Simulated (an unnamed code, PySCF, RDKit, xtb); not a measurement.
# Solving GaBSiH3Cl, step by step, part 2 of 3

Only the formula GaBSiH3Cl is given. Aim: find the structure of lowest free energy at 298.15 K, then its properties.

xtb, the unnamed code and PySCF; isolated molecules. The steps go on from the part before.

### 6 Relaxing the best candidates

5 candidates are relaxed at B3LYP/6-31G* (chosen among the lowest in one piece). The first, c270ar:

input.yaml

```yaml
crystal:
  periodic: [false, false, false]
  atoms:
    - {symbol: B, position_ang: [-1.650683, 2.039038, 1.504719]}
    - {symbol: Cl, position_ang: [-2.491272, 1.613219, 3.085373]}
    - {symbol: Ga, position_ang: [-0.243100, 0.156975, 3.066811]}
    - {symbol: Si, position_ang: [-1.038482, 0.550201, 0.501076]}
    - {symbol: H, position_ang: [-1.733846, -0.769738, 0.639870]}
    - {symbol: H, position_ang: [-0.159646, 0.630625, -0.697614]}
    - {symbol: H, position_ang: [-1.273496, 3.180828, 1.440039]}
basis:
  gaussian:
    orbitals: 6-31G_st_-spherical.json
hamiltonian:
  xc: {name: B3LYP}
scf:
  lower_state_search: "off"
relax:
  f_tol: 0.003
```

The basis set 6-31G* is read from a file made from the Basis Set Exchange's data (not shown).

Command:

```sh
$ dft run input.yaml --threads 1 --pin off --max-ram 2610MiB --events-out events.jsonl --progress --plain --runs-dir runs
```

Log, cut to the lines that bear on the results:

```text
Warning: RAYON_NUM_THREADS=1 ignored (pool sized by the plan → 1); use --threads N
[...]
Functional definition: B3LYP
  name "B3LYP"
[...]
966 factors; integrals over basis functions are off by at most 6.1e-4 eV
[...]
mean field -73497.41412038 eV, -2700.9801505873 hartree, gradient 2.2e-6 eV, S^2 0.000000; 0 other end points of the search recorded, 0 dependent functions left out
[...]
Atom 3 at    -0.964920     0.517679     0.568903 Å, force    -0.000170     0.000571    -0.000196 eV/Å
Atom 4 at    -1.791306    -0.724890     0.580991 Å, force    -0.000192     0.000265    -0.000150 eV/Å
Atom 5 at    -0.173356     0.645761    -0.682032 Å, force     0.000075    -0.000432     0.000058 eV/Å
Atom 6 at    -1.337785     3.188014     1.389618 Å, force    -0.000139    -0.000580    -0.000241 eV/Å
Dipole moment:     0.317723    -0.183340     0.112397 e Å
Checks for a lower state left out: stability, starts, cluster_reference, orbital_swaps, neighbouring_geometries, increment
```

Run time: 61 s. Hardware: 1 thread of Intel Xeon Platinum 8259CL at 2.50GHz (Skylake/Cascade Lake), shared host.

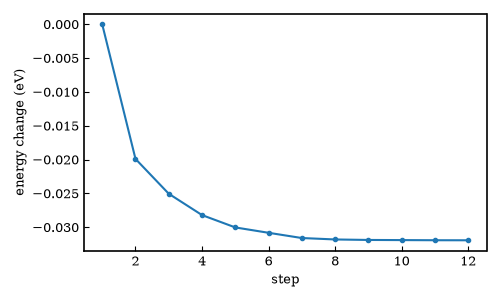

Energy along the run, all evaluated steps.

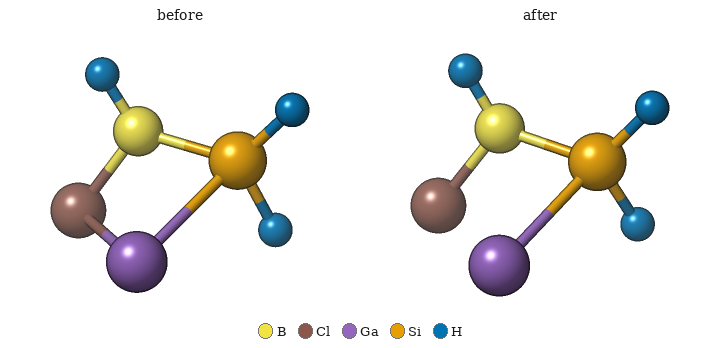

Before and after, at one scale.

After the run. Bond lengths: B1–Cl2 1.832 Å, B1–Si4 1.920 Å, Ga3–Si4 2.723 Å, Si4–H5 1.492 Å, Si4–H6 1.486 Å, B1–H7 1.191 Å. Angles: Cl2–B1–Si4 114.7°, B1–Si4–Ga3 78.2°, Cl2–B1–H7 113.6°, Si4–B1–H7 128.4°, B1–Si4–H5 117.2°, B1–Si4–H6 122.1°, Ga3–Si4–H5 91.2°, Ga3–Si4–H6 130.0°, H5–Si4–H6 111.9°.

### 7 Ranking at B3LYP/6-31G*

```tsv
label	spin	r2SCAN-D4/def2-SVP (kcal/mol)	B3LYP/6-31G*, relaxed (kcal/mol)	time	note
c186	singlet	0.0	0.0	81 s	same minimum as c270ar
c270ar	singlet	-6.1	0.0	61 s	
c592a	singlet	6.9	0.2	70 s	rearranged to B[Si@H](Cl)[Ga]
c102b	singlet	10.3	7.1	1.8 min	
c874a	singlet	1.7	10.0	54 s
```

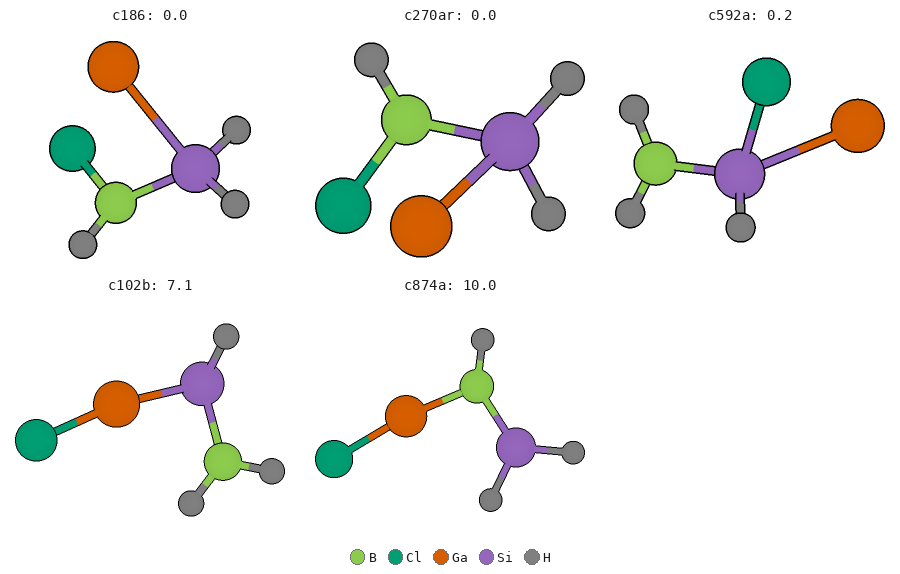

The relaxed structures, with energies at B3LYP/6-31G* in kcal/mol.

### 8 Are they minima? Harmonic frequencies

The lowest few in one piece go on as finalists (c874a drops out). Harmonic vibrations at B3LYP/6-31G* test each finalist and give the zero-point energy and the thermal terms. The first, c270ar:

input.yaml

```yaml
crystal:
  periodic: [false, false, false]
  atoms:
    - {symbol: B, position_ang: [-1.667630, 2.047749, 1.491032]}
    - {symbol: Cl, position_ang: [-2.516876, 1.667546, 3.069421]}
    - {symbol: Ga, position_ang: [-0.138653, 0.059290, 3.122341]}
    - {symbol: Si, position_ang: [-0.964920, 0.517679, 0.568903]}
    - {symbol: H, position_ang: [-1.791306, -0.724890, 0.580991]}
    - {symbol: H, position_ang: [-0.173356, 0.645761, -0.682032]}
    - {symbol: H, position_ang: [-1.337785, 3.188014, 1.389618]}
basis:
  gaussian:
    orbitals: 6-31G_st_-spherical.json
hamiltonian:
  xc: {name: B3LYP}
scf:
  lower_state_search: "off"
phonons: {}
```

The basis set 6-31G* is read from a file made from the Basis Set Exchange's data (not shown).

Command:

```sh
$ dft run input.yaml --threads 1 --pin off --max-ram 2610MiB --events-out events.jsonl --progress --plain --runs-dir runs
```

Log, cut to the lines that bear on the results:

```text
Warning: RAYON_NUM_THREADS=1 ignored (pool sized by the plan → 1); use --threads N
[... 2 set-up lines as earlier in the session ...]
[...]
965 factors; integrals over basis functions are off by at most 6.8e-4 eV
[...]
mean field -73497.44603104 eV, -2700.9813232824 hartree, gradient 2.5e-6 eV, S^2 0.000000; 0 other end points of the search recorded, 0 dependent functions left out
[...]
Atom 5 at    -0.173356     0.645761    -0.682032 Å, force     0.000073    -0.000445     0.000071 eV/Å
Atom 6 at    -1.337785     3.188014     1.389618 Å, force    -0.000125    -0.000589    -0.000236 eV/Å
Dipole moment:     0.317722    -0.183340     0.112397 e Å
Vibrations: 73.91 140.14 187.35 211.89 363.73 428.22 524.91 677.89 718.66 778.60 929.47 1040.95 2210.96 2254.28 2684.52 cm⁻¹, zero-point energy 0.819876 eV
Checks for a lower state left out: stability, starts, cluster_reference, orbital_swaps, neighbouring_geometries, increment
```

Run time: 3.1 min. Hardware: 1 thread of Intel Xeon Platinum 8259CL at 2.50GHz (Skylake/Cascade Lake), shared host.

### 9 Thermal terms of the finalists

At 298.15 K and 1 atm, ideal gas, rigid rotor and harmonic oscillator:

```tsv
label	SMILES	spin	point group	lowest mode (cm⁻¹)	zero-point (kcal/mol)	G − E (kcal/mol)
c270ar	ClB[SiH2][Ga]	singlet	C1	74	18.9	-1.7
c592a	B[Si@H](Cl)[Ga]	singlet	C1	68	19.1	-1.8
c102b	[BH2][SiH][Ga][Cl] ‡	singlet	C1	55	18.7	-2.3
```

Chiral structures get −RT ln 2 for their mirror image.

‡ marks the bonded skeleton alone, with all bonds drawn single: no Lewis structure was assigned that passes a check against the bond lengths.

### 10 Last filter: a higher level

Each finalist gets a single point at CCSD(T)/def2-SVP + MP2/def2-TZVPP - MP2/def2-SVP.

c270ar, CCSD(T)/def2-SVP:

Changes to input.yaml since step 8:

```diff
@@ -12,7 +12,5 @@
   gaussian:
-    orbitals: 6-31G_st_-spherical.json
-hamiltonian:
-  xc: {name: B3LYP}
-scf:
-  lower_state_search: "off"
-phonons: {}
+    orbitals: def2-SVP
+correlation:
+  method: ccsd_t
+  frozen_orbitals: {Cl: 5, Si: 5, Ga: 9, H: 0, B: 1}
```

Command:

```sh
$ dft run input.yaml --threads 1 --pin off --max-ram 2610MiB --events-out events.jsonl --progress --plain --runs-dir runs
```

Log, cut to the lines that bear on the results:

```text
Warning: RAYON_NUM_THREADS=1 ignored (pool sized by the plan → 1); use --threads N
Functional definition: HF
  name "HF"
[...]
945 factors; integrals over basis functions are off by at most 1.2e-3 eV
[...]
mean field -73405.54155777 eV, -2697.6038961847 hartree, gradient 8.9e-7 eV, S^2 0.000000; 0 other end points of the search recorded, 0 dependent functions left out
20 core orbitals not correlated: weight in the atoms' cores, before any rotation towards them, 1.000 or more for the frozen orbitals, at most 0.000 for the correlated occupied ones
reference -73405.54155777 eV, -2697.6038961847 hartree; 15, 15 occupied and 62, 62 virtual orbitals, 945 factors
second order -13.97653418 eV of doubles, -0.00000000 eV of singles
cycle   1  -14.39396018 eV  change   -4.2e-1 eV  update   1.2e-1
[...]
cycle  12  -15.03541983 eV  change    3.5e-6 eV  update   1.1e-5
perturbative correction -0.55066082 eV, -0.0202364120 hartree
Total energy: -73421.12763842 eV, -2698.1766740840 hartree
```

Run time: 11 s. Hardware: 1 thread of Intel Xeon Platinum 8259CL at 2.50GHz (Skylake/Cascade Lake), shared host.

### 11 c270ar at MP2/def2-TZVPP

input.yaml

```yaml
crystal:
  periodic: [false, false, false]
  atoms:
    - symbol: B
      position_ang: [-1.667630, 2.047749, 1.491032]
    - symbol: Cl
      position_ang: [-2.516876, 1.667546, 3.069421]
    - symbol: Ga
      position_ang: [-0.138653, 0.059290, 3.122341]
    - symbol: Si
      position_ang: [-0.964920, 0.517679, 0.568903]
    - symbol: H
      position_ang: [-1.791306, -0.724890, 0.580991]
    - symbol: H
      position_ang: [-0.173356, 0.645761, -0.682032]
    - symbol: H
      position_ang: [-1.337785, 3.188014, 1.389618]
basis:
  gaussian:
    orbitals: def2-TZVPP
correlation:
  method: mp2
  frozen_orbitals: {Cl: 5, Si: 5, Ga: 9, H: 0, B: 1}
```

Command:

```sh
$ dft run input.yaml --threads 1 --pin off --max-ram 2610MiB --events-out events.jsonl --progress --plain --runs-dir runs
```

Log, cut to the lines that bear on the results:

```text
Warning: RAYON_NUM_THREADS=1 ignored (pool sized by the plan → 1); use --threads N
[... 2 set-up lines as earlier in the session ...]
[...]
1237 factors; integrals over basis functions are off by at most 1.3e-3 eV
[...]
mean field -73420.05996893 eV, -2698.1374379542 hartree, gradient 2.9e-6 eV, S^2 0.000000; 1 other end points of the search recorded, 0 dependent functions left out
20 core orbitals not correlated: weight in the atoms' cores, before any rotation towards them, 1.000 or more for the frozen orbitals, at most 0.000 for the correlated occupied ones
reference -73420.05996893 eV, -2698.1374379542 hartree; 15, 15 occupied and 170, 170 virtual orbitals, 1237 factors
second order -16.92104217 eV of doubles, -0.00000000 eV of singles
Total energy: -73436.98101110 eV, -2698.7592747844 hartree
```

It took 12 s on 1 thread of Intel Xeon Platinum 8259CL at 2.50GHz (Skylake/Cascade Lake), shared host.

### 12 c592a at CCSD(T)/def2-SVP

input.yaml

```yaml
crystal:
  periodic: [false, false, false]
  atoms:
    - {symbol: B, position_ang: [-1.724134, 0.184100, 0.376459]}
    - {symbol: Cl, position_ang: [-1.631634, 1.492357, 3.589144]}
    - {symbol: Ga, position_ang: [-1.110863, 3.791319, 2.165020]}
    - {symbol: Si, position_ang: [-0.655123, 1.256904, 1.618666]}
    - {symbol: H, position_ang: [-1.204679, -0.195034, -0.633848]}
    - {symbol: H, position_ang: [-2.905575, 0.051982, 0.494477]}
    - {symbol: H, position_ang: [0.689568, 0.726855, 1.985934]}
basis:
  gaussian:
    orbitals: def2-SVP
correlation:
  method: ccsd_t
  frozen_orbitals: {Cl: 5, Si: 5, Ga: 9, H: 0, B: 1}
```

Command:

```sh
$ dft run input.yaml --threads 1 --pin off --max-ram 2610MiB --events-out events.jsonl --progress --plain --runs-dir runs
```

Log, cut to the lines that bear on the results:

```text
Warning: RAYON_NUM_THREADS=1 ignored (pool sized by the plan → 1); use --threads N
[... 2 set-up lines as earlier in the session ...]
[...]
946 factors; integrals over basis functions are off by at most 9.4e-4 eV
[...]
mean field -73405.69363091 eV, -2697.6094847696 hartree, gradient 1.2e-6 eV, S^2 0.000000; 2 other end points of the search recorded, 0 dependent functions left out
20 core orbitals not correlated: weight in the atoms' cores, before any rotation towards them, 1.000 or more for the frozen orbitals, at most 0.000 for the correlated occupied ones
reference -73405.69363091 eV, -2697.6094847696 hartree; 15, 15 occupied and 62, 62 virtual orbitals, 946 factors
second order -13.58407283 eV of doubles, -0.00000000 eV of singles
cycle   1  -14.10107578 eV  change   -5.2e-1 eV  update   1.1e-1
[...]
cycle  11  -14.73872671 eV  change   -1.8e-5 eV  update   3.2e-5
perturbative correction -0.49546479 eV, -0.0182079952 hartree
Total energy: -73420.92782241 eV, -2698.1693309812 hartree
```

It took 12 s on 1 thread of Intel Xeon Platinum 8259CL at 2.50GHz (Skylake/Cascade Lake), shared host.

### 13 Free energies and the winner

Energies in kcal/mol from c270ar; G adds the thermal terms to the CCSD(T)/def2-SVP + MP2/def2-TZVPP - MP2/def2-SVP energy.

```tsv
label	SMILES	spin	B3LYP/6-31G*	HF/def2-SVP	MP2/def2-SVP	CCSD(T)/def2-SVP + MP2/def2-TZVPP - MP2/def2-SVP	G	share at equilibrium	T1
c270ar	ClB[SiH2][Ga]	singlet	0.0	0.0	0.0	0.0	0.0	96.8 %	0.017
c592a	B[Si@H](Cl)[Ga]	singlet	0.2	-3.5	5.5	2.1	2.1	2.9 %	0.017
c102b	[BH2][SiH][Ga][Cl] ‡	singlet	7.1	5.5	2.9	4.1	3.5	0.3 %	0.017
```

‡ marks the bonded skeleton alone, with all bonds drawn single: no Lewis structure was assigned that passes a check against the bond lengths.

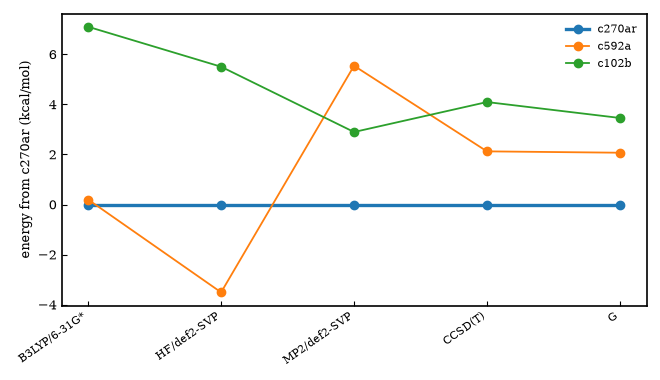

The finalists at each level, measured from c270ar.

Lowest found: c270ar, `ClB[SiH2][Ga]`, a singlet of point group C1. Bond lengths: B1–Cl2 1.832 Å, B1–Si4 1.920 Å, Ga3–Si4 2.723 Å, Si4–H5 1.492 Å, Si4–H6 1.486 Å, B1–H7 1.191 Å. Angles: Cl2–B1–Si4 114.7°, B1–Si4–Ga3 78.2°, Cl2–B1–H7 113.6°, Si4–B1–H7 128.4°, B1–Si4–H5 117.2°, B1–Si4–H6 122.1°, Ga3–Si4–H5 91.2°, Ga3–Si4–H6 130.0°, H5–Si4–H6 111.9°.

```xyz
7

B    -1.6676    2.0477    1.4910
Cl   -2.5169    1.6675    3.0694
Ga   -0.1387    0.0593    3.1223
Si   -0.9649    0.5177    0.5689
H    -1.7913   -0.7249    0.5810
H    -0.1734    0.6458   -0.6820
H    -1.3378    3.1880    1.3896
```

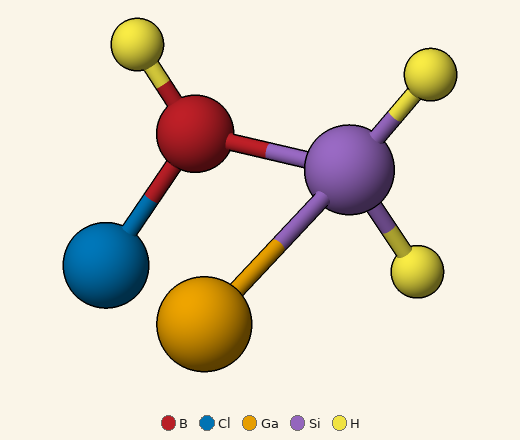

The lowest structure found, seen from a chosen angle (boron red, chlorine blue, gallium amber, silicon purple, hydrogen yellow).

### 14 Density, orbitals and dipole (PBE0/def2-TZVPD)

input.yaml

```yaml
crystal:
  periodic: [false, false, false]
  atoms:
    - {symbol: B, position_ang: [-1.667630, 2.047749, 1.491032]}
    - {symbol: Cl, position_ang: [-2.516876, 1.667546, 3.069421]}
    - {symbol: Ga, position_ang: [-0.138653, 0.059290, 3.122341]}
    - {symbol: Si, position_ang: [-0.964920, 0.517679, 0.568903]}
    - {symbol: H, position_ang: [-1.791306, -0.724890, 0.580991]}
    - {symbol: H, position_ang: [-0.173356, 0.645761, -0.682032]}
    - {symbol: H, position_ang: [-1.337785, 3.188014, 1.389618]}
basis:
  gaussian:
    orbitals: def2-TZVPD
hamiltonian:
  xc: {name: PBE0}
output: {forces: true, orbitals: {seedname: orbitals}}
```

Command:

```sh
$ dft run input.yaml --threads 1 --pin off --max-ram 2610MiB --events-out events.jsonl --progress --plain --runs-dir runs
```

Log, cut to the lines that bear on the results:

```text
Warning: RAYON_NUM_THREADS=1 ignored (pool sized by the plan → 1); use --threads N
Functional definition: PBE0
  name "PBE0"
[...]
1346 factors; their error is unknown
[...]
mean field -73489.04940555 eV, -2700.6727529873 hartree, gradient 1.7e-5 eV, S^2 0.000000; 0 other end points of the search recorded, 0 dependent functions left out
[...]
reference -73489.04944652 eV, -2700.6727544927 hartree; 35, 35 occupied and 172, 172 virtual orbitals, 1346 factors
[...]
Atom 2 at    -0.138653     0.059290     3.122341 Å, force    -0.191330     0.146128    -0.157945 eV/Å
Atom 3 at    -0.964920     0.517679     0.568903 Å, force    -0.085295     0.118913     0.139209 eV/Å
Atom 4 at    -1.791306    -0.724890     0.580991 Å, force     0.020479     0.004312     0.045099 eV/Å
Atom 5 at    -0.173356     0.645761    -0.682032 Å, force     0.006627    -0.000505     0.038799 eV/Å
Atom 6 at    -1.337785     3.188014     1.389618 Å, force     0.016086     0.023105     0.002507 eV/Å
Dipole moment:     0.325821    -0.213625     0.147724 e Å
```

It took 16 s on 1 thread of Intel Xeon Platinum 8259CL at 2.50GHz (Skylake/Cascade Lake), shared host; peak memory 0.62 GiB.

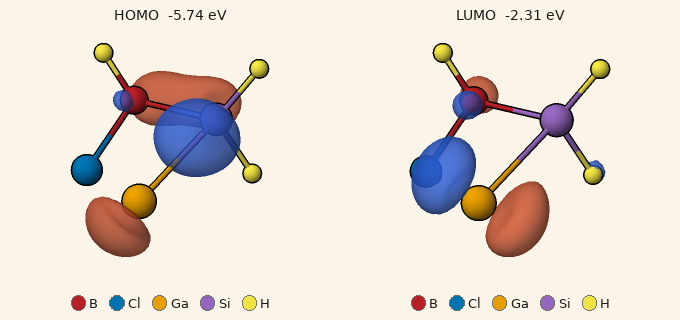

Frontier orbitals of this run, surfaces at ±0.2 Å^-3/2.

[end of part 2 of 3]
